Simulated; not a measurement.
# Rb2Zn2P: a trial structure relaxed, part 2 of 3

Aim: relax Rb2Zn2P from this start, YAl2Si2 type (P-3m1, No. 164), and see where it ends.

DFT PBE, scalar-relativistic, plane waves, PAW. The steps go on from the part before.

### Step 3. Rough relaxation on the coarse mesh

Changes to input.yaml since step 2:

```diff
@@ -24 +24,6 @@
   eigenvalues: true
+relax:
+  adjacent_minimum: "off"
+  f_tol: 0.04
+  max_steps: 70
+  cell: { stress_tol: 0.4 }
```

On the command line:

```sh
> dft run input.yaml --threads 1 --pin off --max-ram 2560MiB --backend cpu --events-out ev --progress --plain --runs-dir out
```

Log:

```text
Warning: RAYON_NUM_THREADS=1 ignored (pool sized by the plan → 1); use --threads N
Engine: dft, aarch64-unknown-linux-gnu
[... 5 set-up lines as earlier in the session ...]
  parameter kappa = 0.804
  parameter beta = 0.06672455060314922
  exchange = pbe_x(kappa = kappa, mu = beta*pi^2/3)
  correlation = pbe_c(beta = beta)
Crystal: 5 atoms, lattice volume = 141.712 Å³
Basis set: ecut = 420 eV, 2755 PW (Γ), exchange–correlation on 64×64×100 points (8 copies of the dense FFT grid, shifted against one another)
Bands: 29, of which v1, the nominal top of the filled ones, is band 24 counted from 1 (23 counted from 0)
[... 1 set-up line as earlier in the session ...]
Space group: P-3m1 (ITA 164), of the structure as read, at distance tolerance 5.2e-5 Å
k-points: 24 of 144
Non-local potential: Rb, projectors of the file, l = 0: 3, l = 1: 2, l = 2: 2
Non-local potential: Zn, projectors of the file, l = 0: 2, l = 1: 2, l = 2: 3, l = 3: 1
Non-local potential: P, projectors of the file, l = 0: 2, l = 1: 2, l = 2: 2
PAW form: soft (Blöchl's): semilocal exchange-correlation on the pseudo side does not see the compensation charge
PAW one-centre angular grid: Rb, 110 points (default); XC on 64 Gauss nodes
PAW one-centre angular grid: Zn, 590 points (default); XC on 64 Gauss nodes
PAW one-centre angular grid: P, 110 points (default); XC on 64 Gauss nodes
Initial density: superposition of atomic densities (neutral atoms: chi_scale 0, normalization atom), corrected by the library's trained network
Initial wavefunctions: pseudopotential atomic-orbital guess
Functional: x = pbe(κ = 0.804, μ = 0.2195149727645171), c = pbe(β = 0.06672455060314922)
SCF iter   1: F=—  HF=-13923.480738 eV  |F-HF|=—  |Δ(HF+E_count)|=         —  Δρ=3.10e-3  dr2=2.37e-2  ethr=1.77e-3  ⟨swp⟩=9.2  Hψ=3910  notcnv=0
preconditioner: auto → LDOS  [metal: Δε(μ)=0.038 eV  Ē_g=9.784 eV  σ=0.100 eV  W_gap=0.21  n_scr=22 (ndim 8)  ℏωp=20.5 eV  f_vac=0.017  D(μ)=5.29/eV (n_scr^D=36)  β→1.0]
SCF iter   2: F=—  HF=-13923.476319 eV  |F-HF|=—  |Δ(HF+E_count)|=   4.42e-3  Δρ=1.56e-3  dr2=3.69e-3  ethr=5.04e-5  ⟨swp⟩=2.2  Hψ=1325  notcnv=0  defer=5
SCF iter   3: F=—  HF=-13923.476787 eV  |F-HF|=—  |Δ(HF+E_count)|=   4.68e-4  Δρ=7.31e-4  dr2=1.17e-3  ethr=7.86e-6  ⟨swp⟩=2.0  Hψ=1171  notcnv=0  defer=6
SCF iter   4: F=—  HF=-13923.476764 eV  |F-HF|=—  |Δ(HF+E_count)|=   2.23e-5  Δρ=8.17e-4  dr2=6.48e-4  ethr=2.50e-6  ⟨swp⟩=2.0  Hψ=1039  notcnv=0  defer=5
SCF iter   5: F=—  HF=-13923.476543 eV  |F-HF|=—  |Δ(HF+E_count)|=   2.21e-4  Δρ=3.04e-4  dr2=1.85e-4  ethr=1.38e-6  ⟨swp⟩=2.0  Hψ=911  notcnv=0  defer=5
SCF iter   6: F=—  HF=-13923.476511 eV  |F-HF|=—  |Δ(HF+E_count)|=   3.28e-5  Δρ=1.12e-4  dr2=2.62e-5  ethr=3.93e-7  ⟨swp⟩=2.8  Hψ=1128  notcnv=0  defer=5
SCF iter   7: F=—  HF=-13923.476511 eV  |F-HF|=—  |Δ(HF+E_count)|=   9.35e-7  Δρ=2.54e-5  dr2=2.71e-6  ethr=5.57e-8  ⟨swp⟩=2.0  Hψ=992  notcnv=0  defer=5
SCF iter   8: F=—  HF=-13923.476511 eV  |F-HF|=—  |Δ(HF+E_count)|=   2.74e-7  Δρ=4.83e-6  dr2=1.02e-7  ethr=5.76e-9  ⟨swp⟩=2.3  Hψ=836  notcnv=0  defer=5
SCF iter   9: F=-13923.476511 eV  HF=-13923.476511 eV  |F-HF|=9.59e-10  |Δ(HF+E_count)|=   1.11e-8  Δρ=1.22e-6  dr2=3.09e-9  ethr=2.13e-10  ⟨swp⟩=10.7  Hψ=3460  notcnv=0
SCF 1 converged in 9 iterations: F = -13923.476511 eV  dr2 = 3.09e-9
relax step   1: F+E_penalty+E_count = -13923.47651123 eV  Δ(F+E_penalty+E_count) = +0.000e0 eV  max|allowed force component| = 3.197e0 eV/Å  Δτ_max = 0.0000 Å  P = +7.847 GPa  Ω = 141.712 Å³  (9 SCF iters, dr2 threshold 1.00e-7 eV, accepted)
Crystal: 5 atoms, lattice volume = 148.400 Å³
Basis set: ecut = 420 eV, 2917 PW (Γ), exchange–correlation on 64×64×100 points (8 copies of the dense FFT grid, shifted against one another)
Initial density: handed on by an earlier stage of this run
Initial wavefunctions: those handed on with the density
iter 1 solved again at ethr=3.96e-4 eV; its pass at ethr=3.10e-3 eV (dr2=1.86e-1 eV) is discarded
SCF iter   1: F=—  HF=-13925.100393 eV  |F-HF|=—  |Δ(HF+E_count)|=         —  Δρ=9.02e-3  dr2=1.78e-1  ethr=3.96e-4  ⟨swp⟩=1.1  Hψ=4340  notcnv=0
preconditioner: auto → LDOS  [metal: Δε(μ)=0.032 eV  Ē_g=9.806 eV  σ=0.100 eV  W_gap=0.18  n_scr=22 (ndim 8)  ℏωp=20.0 eV  f_vac=0.043  D(μ)=6.04/eV (n_scr^D=42)  β→1.0]
SCF iter   2: F=—  HF=-13925.072026 eV  |F-HF|=—  |Δ(HF+E_count)|=   2.84e-2  Δρ=6.02e-3  dr2=7.02e-2  ethr=3.79e-4  ⟨swp⟩=3.2  Hψ=1424  notcnv=0
SCF iter   3: F=—  HF=-13925.065629 eV  |F-HF|=—  |Δ(HF+E_count)|=   6.40e-3  Δρ=4.24e-3  dr2=3.57e-2  ethr=1.49e-4  ⟨swp⟩=2.0  Hψ=1337  notcnv=0  defer=26
SCF iter   4: F=—  HF=-13925.058090 eV  |F-HF|=—  |Δ(HF+E_count)|=   7.54e-3  Δρ=1.61e-3  dr2=1.38e-2  ethr=7.59e-5  ⟨swp⟩=2.0  Hψ=931  notcnv=0  defer=26
SCF iter   5: F=—  HF=-13925.056568 eV  |F-HF|=—  |Δ(HF+E_count)|=   1.52e-3  Δρ=8.96e-4  dr2=4.25e-3  ethr=2.93e-5  ⟨swp⟩=1.0  Hψ=888  notcnv=0  defer=15
SCF iter   6: F=—  HF=-13925.055992 eV  |F-HF|=—  |Δ(HF+E_count)|=   5.76e-4  Δρ=2.80e-4  dr2=4.37e-4  ethr=9.05e-6  ⟨swp⟩=2.0  Hψ=720  notcnv=0  defer=15
SCF iter   7: F=—  HF=-13925.055946 eV  |F-HF|=—  |Δ(HF+E_count)|=   4.60e-5  Δρ=6.18e-5  dr2=1.45e-5  ethr=9.29e-7  ⟨swp⟩=2.0  Hψ=755  notcnv=0  defer=15
SCF iter   8: F=—  HF=-13925.055947 eV  |F-HF|=—  |Δ(HF+E_count)|=   3.76e-7  Δρ=1.80e-5  dr2=1.25e-6  ethr=3.10e-8  ⟨swp⟩=2.1  Hψ=1065  notcnv=0  defer=15
SCF iter   9: F=-13925.055947 eV  HF=-13925.055947 eV  |F-HF|=3.55e-8  |Δ(HF+E_count)|=   2.73e-8  Δρ=6.59e-6  dr2=8.69e-8  ethr=1.06e-9  ⟨swp⟩=11.6  Hψ=4007  notcnv=0
SCF 2 converged in 9 iterations: F = -13925.055947 eV  dr2 = 8.69e-8
relax step   2: F+E_penalty+E_count = -13925.05594667 eV  Δ(F+E_penalty+E_count) = -1.579e0 eV  max|allowed force component| = 2.289e0 eV/Å  Δτ_max = 0.1995 Å  P = +4.100 GPa  Ω = 148.400 Å³  energy of the carried Pulay correction = -7.329e-4 eV  (9 SCF iters, dr2 threshold 5.00e-7 eV, accepted)
Crystal: 5 atoms, lattice volume = 151.416 Å³
Basis set: ecut = 420 eV, 2971 PW (Γ), exchange–correlation on 64×64×100 points (8 copies of the dense FFT grid, shifted against one another)
iter 1 solved again at ethr=1.76e-4 eV; its pass at ethr=3.10e-3 eV (dr2=8.30e-2 eV) is discarded
SCF iter   1: F=—  HF=-13926.057634 eV  |F-HF|=—  |Δ(HF+E_count)|=         —  Δρ=6.93e-3  dr2=8.22e-2  ethr=1.76e-4  ⟨swp⟩=1.5  Hψ=4082  notcnv=0
preconditioner: auto → LDOS  [metal: Δε(μ)=0.021 eV  Ē_g=9.764 eV  σ=0.100 eV  W_gap=0.12  n_scr=22 (ndim 8)  ℏωp=19.8 eV  f_vac=0.053  D(μ)=4.54/eV (n_scr^D=34)  β→1.0]
SCF iter   2: F=—  HF=-13926.032941 eV  |F-HF|=—  |Δ(HF+E_count)|=   2.47e-2  Δρ=3.55e-3  dr2=1.61e-2  ethr=1.75e-4  ⟨swp⟩=2.7  Hψ=1208  notcnv=0
SCF iter   3: F=—  HF=-13926.030781 eV  |F-HF|=—  |Δ(HF+E_count)|=   2.16e-3  Δρ=1.40e-3  dr2=3.26e-3  ethr=3.41e-5  ⟨swp⟩=2.0  Hψ=1156  notcnv=0
SCF iter   4: F=—  HF=-13926.030624 eV  |F-HF|=—  |Δ(HF+E_count)|=   1.57e-4  Δρ=1.43e-3  dr2=2.08e-3  ethr=6.94e-6  ⟨swp⟩=2.1  Hψ=1172  notcnv=0
SCF iter   5: F=—  HF=-13926.030020 eV  |F-HF|=—  |Δ(HF+E_count)|=   6.04e-4  Δρ=4.91e-4  dr2=2.92e-4  ethr=4.43e-6  ⟨swp⟩=2.0  Hψ=945  notcnv=0
SCF iter   6: F=—  HF=-13926.030018 eV  |F-HF|=—  |Δ(HF+E_count)|=   1.86e-6  Δρ=1.56e-4  dr2=3.72e-5  ethr=6.21e-7  ⟨swp⟩=2.0  Hψ=1182  notcnv=0
SCF iter   7: F=—  HF=-13926.030023 eV  |F-HF|=—  |Δ(HF+E_count)|=   4.68e-6  Δρ=4.08e-5  dr2=5.27e-6  ethr=7.92e-8  ⟨swp⟩=2.0  Hψ=1183  notcnv=0
SCF iter   8: F=—  HF=-13926.030024 eV  |F-HF|=—  |Δ(HF+E_count)|=   7.00e-7  Δρ=1.77e-5  dr2=1.57e-6  ethr=1.12e-8  ⟨swp⟩=2.0  Hψ=1182  notcnv=0
SCF iter   9: F=-13926.030023 eV  HF=-13926.030023 eV  |F-HF|=1.90e-7  |Δ(HF+E_count)|=   1.92e-7  Δρ=5.46e-6  dr2=2.22e-7  ethr=1.06e-9  ⟨swp⟩=11.0  Hψ=3695  notcnv=0
SCF 3 converged in 9 iterations: F = -13926.030023 eV  dr2 = 2.22e-7
relax step   3: F+E_penalty+E_count = -13926.03002318 eV  Δ(F+E_penalty+E_count) = -9.741e-1 eV  max|allowed force component| = 1.783e0 eV/Å  Δτ_max = 0.1986 Å  P = +2.107 GPa  Ω = 151.416 Å³  energy of the carried Pulay correction = -1.053e-3 eV  (9 SCF iters, dr2 threshold 5.00e-7 eV, accepted)
[... from here on, the SCF cycles and remarks between the steps are left out ...]
relax step   4: F+E_penalty+E_count = -13926.67139261 eV  Δ(F+E_penalty+E_count) = -6.414e-1 eV  max|allowed force component| = 1.268e0 eV/Å  Δτ_max = 0.1961 Å  P = +0.987 GPa  Ω = 152.910 Å³  energy of the carried Pulay correction = -1.208e-3 eV  (9 SCF iters, dr2 threshold 5.00e-7 eV, accepted)
relax step   5: F+E_penalty+E_count = -13927.08024148 eV  Δ(F+E_penalty+E_count) = -4.088e-1 eV  max|allowed force component| = 8.327e-1 eV/Å  Δτ_max = 0.1950 Å  P = +0.299 GPa  Ω = 153.376 Å³  energy of the carried Pulay correction = -1.257e-3 eV  (9 SCF iters, dr2 threshold 5.00e-7 eV, accepted)
relax step   6: F+E_penalty+E_count = -13927.34476310 eV  Δ(F+E_penalty+E_count) = -2.645e-1 eV  max|allowed force component| = 4.615e-1 eV/Å  Δτ_max = 0.1995 Å  P = +0.071 GPa  Ω = 152.535 Å³  energy of the carried Pulay correction = -1.169e-3 eV  (7 SCF iters, dr2 threshold 5.00e-7 eV, accepted)
relax step   7: F+E_penalty+E_count = -13927.50824909 eV  Δ(F+E_penalty+E_count) = -1.635e-1 eV  max|allowed force component| = 9.498e-2 eV/Å  Δτ_max = 0.1957 Å  P = +0.356 GPa  Ω = 150.790 Å³  energy of the carried Pulay correction = -9.868e-4 eV  (8 SCF iters, dr2 threshold 5.00e-7 eV, accepted)
relax step   8: F+E_penalty+E_count = -13927.64697847 eV  Δ(F+E_penalty+E_count) = -1.387e-1 eV  max|allowed force component| = 8.046e-2 eV/Å  Δτ_max = 0.0847 Å  P = +0.390 GPa  Ω = 153.304 Å³  energy of the carried Pulay correction = -1.249e-3 eV  (7 SCF iters, dr2 threshold 5.00e-7 eV, accepted)
relax step   9: F+E_penalty+E_count = -13927.77852534 eV  Δ(F+E_penalty+E_count) = -1.315e-1 eV  max|allowed force component| = 4.637e-2 eV/Å  Δτ_max = 0.0543 Å  P = +0.483 GPa  Ω = 156.193 Å³  energy of the carried Pulay correction = -1.545e-3 eV  (8 SCF iters, dr2 threshold 5.00e-7 eV, accepted)
relax step  10: F+E_penalty+E_count = -13927.91045764 eV  Δ(F+E_penalty+E_count) = -1.319e-1 eV  max|allowed force component| = 2.560e-2 eV/Å  Δτ_max = 0.0498 Å  P = +0.553 GPa  Ω = 158.767 Å³  energy of the carried Pulay correction = -1.805e-3 eV  (7 SCF iters, dr2 threshold 5.00e-7 eV, accepted)
relax step  11: F+E_penalty+E_count = -13928.01724994 eV  Δ(F+E_penalty+E_count) = -1.068e-1 eV  max|allowed force component| = 1.107e-2 eV/Å  Δτ_max = 0.0395 Å  P = +0.373 GPa  Ω = 161.177 Å³  energy of the carried Pulay correction = -2.043e-3 eV  (7 SCF iters, dr2 threshold 5.00e-7 eV, accepted)
relax step  12: F+E_penalty+E_count = -13928.07320733 eV  Δ(F+E_penalty+E_count) = -5.596e-2 eV  max|allowed force component| = 2.919e-2 eV/Å  Δτ_max = 0.0236 Å  P = +0.057 GPa  Ω = 163.232 Å³  energy of the carried Pulay correction = -2.244e-3 eV  (7 SCF iters, dr2 threshold 5.00e-7 eV, accepted)
relax step  13: F+E_penalty+E_count = -13928.07788427 eV  Δ(F+E_penalty+E_count) = -4.677e-3 eV  max|allowed force component| = 1.414e-2 eV/Å  Δτ_max = 0.0107 Å  P = -0.063 GPa  Ω = 162.873 Å³  energy of the carried Pulay correction = -2.209e-3 eV  (7 SCF iters, dr2 threshold 5.00e-7 eV, accepted)
relax step  14: F+E_penalty+E_count = -13928.20229192 eV  Δ(F+E_penalty+E_count) = -1.244e-1 eV  max|allowed force component| = 1.398e-2 eV/Å  Δτ_max = 0.0000 Å  P = +0.842 GPa  Ω = 162.873 Å³  stress off target by 2.24e0 GPa  SCF on the basis re-selected at this cell (its energy is not comparable with the rows above)  (9 SCF iters)
relax step  15: F+E_penalty+E_count = -13928.27270510 eV  Δ(F+E_penalty+E_count) = -7.041e-2 eV  max|allowed force component| = 4.241e-2 eV/Å  Δτ_max = 0.0519 Å  P = +0.443 GPa  Ω = 169.093 Å³  energy of the carried Pulay correction = -8.878e-4 eV  (7 SCF iters, dr2 threshold 5.00e-7 eV, accepted)
relax step  16: F+E_penalty+E_count = -13928.31710085 eV  Δ(F+E_penalty+E_count) = -4.440e-2 eV  max|allowed force component| = 5.885e-2 eV/Å  Δτ_max = 0.0350 Å  P = +0.220 GPa  Ω = 173.964 Å³  energy of the carried Pulay correction = -1.747e-3 eV  (7 SCF iters, dr2 threshold 5.00e-7 eV, accepted)
relax step  17: F+E_penalty+E_count = -13928.33657898 eV  Δ(F+E_penalty+E_count) = -1.948e-2 eV  max|allowed force component| = 6.764e-2 eV/Å  Δτ_max = 0.0345 Å  P = -0.087 GPa  Ω = 177.350 Å³  energy of the carried Pulay correction = -2.436e-3 eV  (7 SCF iters, dr2 threshold 5.00e-7 eV, accepted)
relax step  18: F+E_penalty+E_count = -13928.34290956 eV  Δ(F+E_penalty+E_count) = -6.331e-3 eV  max|allowed force component| = 1.007e-2 eV/Å  Δτ_max = 0.0344 Å  P = +0.050 GPa  Ω = 177.492 Å³  energy of the carried Pulay correction = -2.457e-3 eV  (7 SCF iters, dr2 threshold 2.86e-7 eV, accepted)
Basis set: ecut = 420 eV, 3461 PW (Γ), exchange–correlation on 60×60×144 points (8 copies of the dense FFT grid, shifted against one another)
iter 1 solved again at ethr=6.01e-7 eV; its pass at ethr=3.10e-3 eV (dr2=2.82e-4 eV) is discarded
SCF iter   1: F=—  HF=-13928.328848 eV  |F-HF|=—  |Δ(HF+E_count)|=         —  Δρ=8.63e-4  dr2=1.37e-4  ethr=6.01e-7  ⟨swp⟩=3.9  Hψ=5711  notcnv=0
preconditioner: auto → Resta (q_TF=auto, 2.186 Å⁻¹)  ε∞=4.5  [insulator: Δε(μ)=0.148 eV  Ē_g=9.784 eV  σ=0.100 eV  W_gap=0.60  n_scr=36 (ndim 8)  ℏωp=18.3 eV  f_vac=0.007  D(μ)=1.57/eV (n_scr^D=4)  ε∞_Penn≈4.5]
SCF iter   2: F=—  HF=-13928.344819 eV  |F-HF|=—  |Δ(HF+E_count)|=   1.60e-2  Δρ=4.44e-4  dr2=6.12e-5  ethr=2.91e-7  ⟨swp⟩=2.0  Hψ=1169  notcnv=0
SCF iter   3: F=—  HF=-13928.347619 eV  |F-HF|=—  |Δ(HF+E_count)|=   2.80e-3  Δρ=2.81e-4  dr2=1.24e-5  ethr=1.30e-7  ⟨swp⟩=2.9  Hψ=1178  notcnv=0
SCF iter   4: F=—  HF=-13928.349518 eV  |F-HF|=—  |Δ(HF+E_count)|=   1.90e-3  Δρ=6.06e-5  dr2=5.08e-6  ethr=2.64e-8  ⟨swp⟩=2.0  Hψ=1173  notcnv=0
SCF iter   5: F=—  HF=-13928.349526 eV  |F-HF|=—  |Δ(HF+E_count)|=   8.21e-6  Δρ=8.66e-6  dr2=8.68e-7  ethr=1.08e-8  ⟨swp⟩=2.0  Hψ=1010  notcnv=0
SCF iter   6: F=—  HF=-13928.349526 eV  |F-HF|=—  |Δ(HF+E_count)|=   5.18e-7  Δρ=2.00e-6  dr2=2.36e-8  ethr=1.85e-9  ⟨swp⟩=2.6  Hψ=1043  notcnv=0
SCF iter   7: F=—  HF=-13928.349526 eV  |F-HF|=—  |Δ(HF+E_count)|=   8.47e-9  Δρ=9.38e-7  dr2=1.18e-8  ethr=5.01e-11  ⟨swp⟩=2.0  Hψ=933  notcnv=0
SCF iter   8: F=-13928.349526 eV  HF=-13928.349526 eV  |F-HF|=1.16e-9  |Δ(HF+E_count)|=  8.00e-10  Δρ=3.08e-7  dr2=1.48e-9  ethr=6.81e-12  ⟨swp⟩=5.5  Hψ=3197  notcnv=0
SCF 19 converged in 8 iterations: F = -13928.349526 eV  dr2 = 1.48e-9
relax step  19: F+E_penalty+E_count = -13928.34952576 eV  Δ(F+E_penalty+E_count) = -6.616e-3 eV  max|allowed force component| = 9.034e-3 eV/Å  Δτ_max = 0.0000 Å  P = +0.090 GPa  Ω = 177.492 Å³  stress off target by 1.81e-1 GPa  SCF on the basis re-selected at this cell (its energy is not comparable with the rows above)  (8 SCF iters)
basis re-selected at this cell: Δ(F+E_penalty+E_count) = -6.616e-3 eV, ΔP = +0.041 GPa vs the last step (what re-selecting the basis moved, of the pressure what is left beyond the Pulay correction that the steps carried, after the strain that the cell walked since its last selection, with what the two solves' SCF thresholds leave and, on support functions, any second-order correction that the steps lacked; it is no measure of the basis error at this ecutwfc). The dense FFT grid was sized anew with the basis: this SCF ran on 30×30×72 points, the steps before it on 30×30×64, so part of this shift can come from that change (see relax.cell in the input reference). This SCF's stress stands 1.81e-1 GPa from its target on what of the cell is left free (relax.cell.stress_tol is 4.00e-1 GPa) and its largest allowed force component is 9.03e-3 eV/Å (relax.f_tol is 4.00e-2 eV/Å): within both
SCF converged after 8 iterations
Free energy (F): -13928.349526 eV
Harris-Foulkes:  -13928.349526 eV  (|F-HF|=1.16e-9)
Internal energy: -13928.341743 eV  (E = F + TS)
E sigma→0 (E₀):  -13928.345634 eV
Entropy (-TS):   -0.007783 eV (-1.557 meV/atom)
Fermi energy:    5.158321 eV
--- Per-component energies (eV) ---
  E_band       = -218.218763
  E_kinetic    = 713.113826
  E_local      = -7656.843215  (includes V_loc(G=0)·N_el)
  E_nonlocal   = 1603.272390
  E_hartree    = 3212.218098
  E_xc         = -595.036503
  E_vxc        = -435.611609  (∫ρ·V_xc dr)
  E_paw        = -9455.826315  (= ΣΔE_a)
  E_vpaw       = -866.588710  (= ΣTr[D̂ρ^β])
  E_aug_tail   = -0.000734  (compensation charges beyond the density's cutoff)
  E_ewald      = -1749.239289
  E_smearing   = -0.007783  (= −TS)
  E_closure    = -0.000000  (closes the sum)
  Σ components = -13928.349526   (vs F -13928.349526, Δ=0.00e0)
--- Forces (eV/Å), atoms counted from 1 ---
  atom   1  Rb     0.00000000    -0.00000000    -0.00748667
  atom   2  Rb    -0.00000000     0.00000000     0.00748667
  atom   3  Zn    -0.00000000     0.00000000     0.00903377
  atom   4  Zn     0.00000000    -0.00000000    -0.00903377
  atom   5  P     -0.00000000    -0.00000000     0.00000000
  max |Σ_I F_I| component: 1.85e-17 eV/Å
--- Stress (GPa, compression-positive) ---
        0.044660       0.000000       0.000000
        0.000000       0.044660      -0.000000
        0.000000      -0.000000       0.181174
  P = ⅓ Tr σ = 0.0902 GPa (0.902 kbar)
--- Band table (eV; the first three rows and the last of 24) ---
  k-point 0: bands = ["-23.2958", "-23.2935", "-7.5299", "-7.3865", "-7.2940", "-7.2940", "-7.2901", "-7.2901", "-6.3130", "-2.6187", "-2.6187", "-2.4593", "-2.4593", "-2.4217", "-2.0927", "-2.0927", "-2.0711", "-2.0271", "-2.0271", "1.0885", "2.8875", "3.5637", "3.5637", "4.0400", "5.6076", "6.3425", "6.7923", "6.7923", "7.9905"]
  k-point 1: bands = ["-23.2957", "-23.2936", "-7.5115", "-7.4085", "-7.2941", "-7.2941", "-7.2900", "-7.2900", "-6.3087", "-2.6187", "-2.6187", "-2.4593", "-2.4593", "-2.4218", "-2.0927", "-2.0927", "-2.0708", "-2.0271", "-2.0271", "1.0586", "2.9884", "3.5636", "3.5636", "4.0695", "5.1806", "6.7503", "6.7899", "6.7899", "8.1197"]
  k-point 2: bands = ["-23.2957", "-23.2936", "-7.4751", "-7.4485", "-7.2942", "-7.2942", "-7.2898", "-7.2898", "-6.3044", "-2.6187", "-2.6187", "-2.4593", "-2.4593", "-2.4219", "-2.0927", "-2.0927", "-2.0704", "-2.0271", "-2.0271", "1.0303", "3.0965", "3.5636", "3.5636", "4.1239", "4.8566", "6.7874", "6.7874", "7.0092", "8.4875"]
  k-point 23: bands = ["-23.2733", "-23.2733", "-7.5082", "-7.5082", "-7.5036", "-7.4967", "-7.3531", "-7.3531", "-5.4869", "-2.4764", "-2.4764", "-2.4095", "-2.2797", "-2.2797", "-2.1712", "-2.1486", "-2.1486", "-2.0773", "-1.8645", "-0.4420", "-0.4420", "3.0177", "4.8293", "4.8293", "6.6844", "7.1087", "7.1087", "7.7804", "8.5205"]
--- Relaxed structure (17 steps of the walk, 17 accepted, 2 SCFs on fresh bases) ---
  F+E_penalty+E_count = -13928.34952576 eV   max|allowed force component| = 9.034e-3 eV/Å   (the final SCF, on the basis selected at the relaxed cell)
  cell:  # Å, volume = 177.4921 Å³
    - [4.369666423511757, 5.3593814072172915e-11, 3.3255033226998684e-17]
    - [-2.1848332118022924, 3.7842421287982755, 3.325503322558566e-17]
    - [5.216955808247958e-17, 9.036032520727003e-17, 10.733761589451792]
  atoms:
    - { symbol: Rb, position: [0.33333333333333337, 0.6666666666666667, 0.7024298576508132] }
    - { symbol: Rb, position: [0.6666666666666666, 0.33333333333333337, 0.29757014234918683] }
    - { symbol: Zn, position: [0.3333333333333333, 0.6666666666666667, 0.06706088087157969] }
    - { symbol: Zn, position: [0.6666666666666666, 0.33333333333333337, 0.9329391191284203] }
    - { symbol: P, position: [-5.402377344542695e-34, -5.354212040878725e-35, 1.3154870017203724e-18] }
```

It took 2.6 min on 1 thread of Arm Neoverse V1, shared host; peak memory 0.45 GiB.

Relaxation path:

```csv
step,energy from step 1 (eV/cell),largest force component (eV/Å),pressure (GPa),volume (Å³)
1,0.0000,3.1965,7.85,141.71
2,-1.5794,2.2894,4.10,148.40
3,-2.5535,1.7831,2.11,151.42
4,-3.1949,1.2679,0.99,152.91
5,-3.6037,0.8327,0.30,153.38
6,-3.8683,0.4615,0.07,152.53
7,-4.0317,0.0950,0.36,150.79
8,-4.1705,0.0805,0.39,153.30
9,-4.3020,0.0464,0.48,156.19
10,-4.4339,0.0256,0.55,158.77
11,-4.5407,0.0111,0.37,161.18
12,-4.5967,0.0292,0.06,163.23
13,-4.6014,0.0141,-0.06,162.87
14,-4.7258,0.0140,0.84,162.87
15,-4.7962,0.0424,0.44,169.09
16,-4.8406,0.0588,0.22,173.96
17,-4.8601,0.0676,-0.09,177.35
18,-4.8664,0.0101,0.05,177.49
19,-4.8730,0.0090,0.09,177.49
```

Step 1 is the start. Steps 14, 19 each repeat the geometry before them on a plane-wave basis chosen anew, so the energy can jump there without any move.

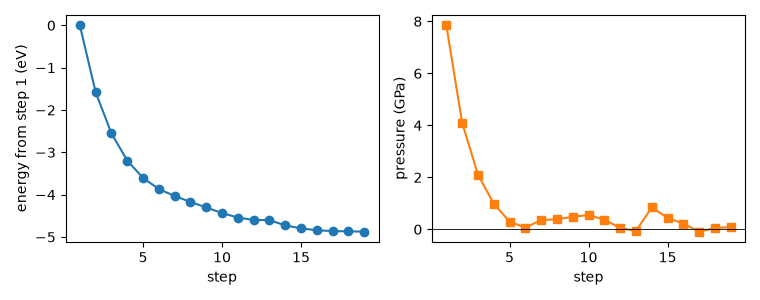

Energy and pressure along the relaxation.

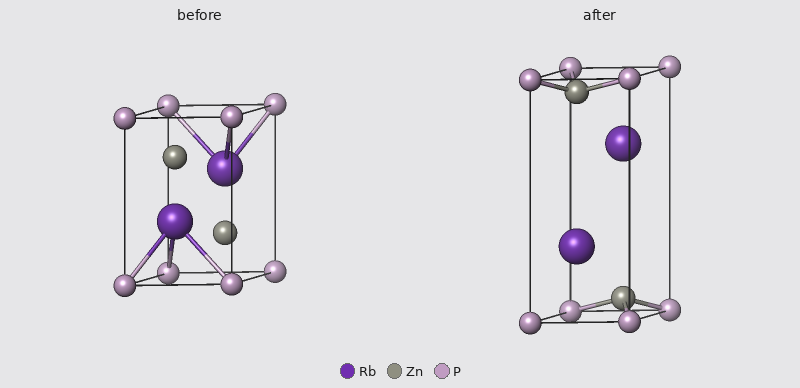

The structure before (left) and after (right) the relaxation, drawn at the same scale.

|  | before | after | change |
| --- | --- | --- | --- |
| a (Å) | 4.707 | 4.370 | -7.2 % |
| b (Å) | 4.707 | 4.370 | -7.2 % |
| c (Å) | 7.385 | 10.734 | +45.4 % |
| volume (Å³/atom) | 28.34 | 35.50 | +25.2 % |
| shortest distance (Å) | 2.808 | 2.624 | -6.6 % |
| space group (0.01 Å) | P-3m1 | P-3m1 | same |

The run keeps the 12 symmetry operations of the start, so it could not have lowered the symmetry.

[end of part 2 of 3]
